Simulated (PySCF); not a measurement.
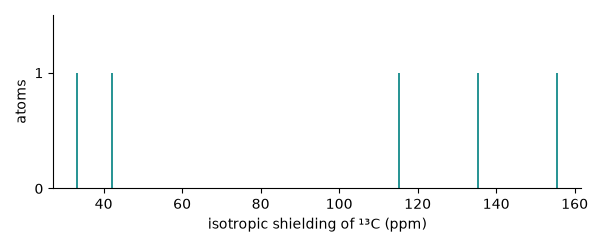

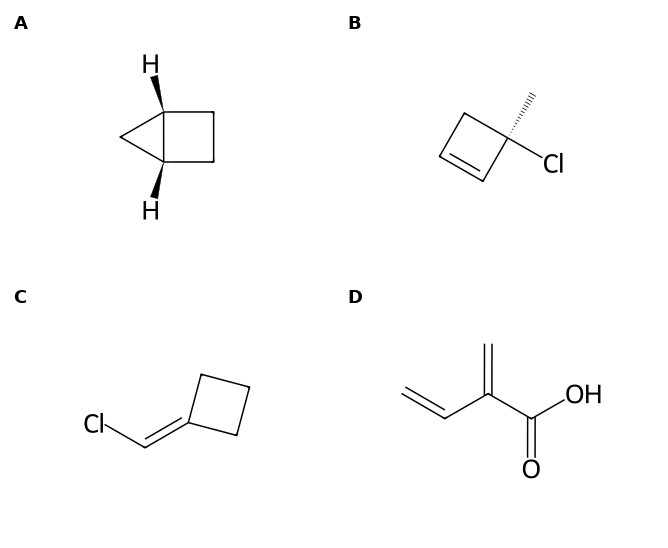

The sticks are computed shieldings of one of the molecules, for one fixed geometry (GFN2-xTB) with near-equal lines merged to their mean. Low shielding means a high chemical shift. Method: GIAO PBE0/pcSseg-1 NMR shielding, non-relativistic, gas phase (PySCF 2.14.0).

### Match the spectrum to a structure.

B, `C[C@]1(Cl)C=CC1`. Its 5 C atoms give lines at 33.3, 42.2, 115.3, 135.3, 155.6 ppm.

Run times: 4 timed runs behind this (PBE0/pcSseg-1 NMR shielding; inputs of 13 atoms) took 9.4 to 14 s of wall time each, on one thread (processor not recorded).
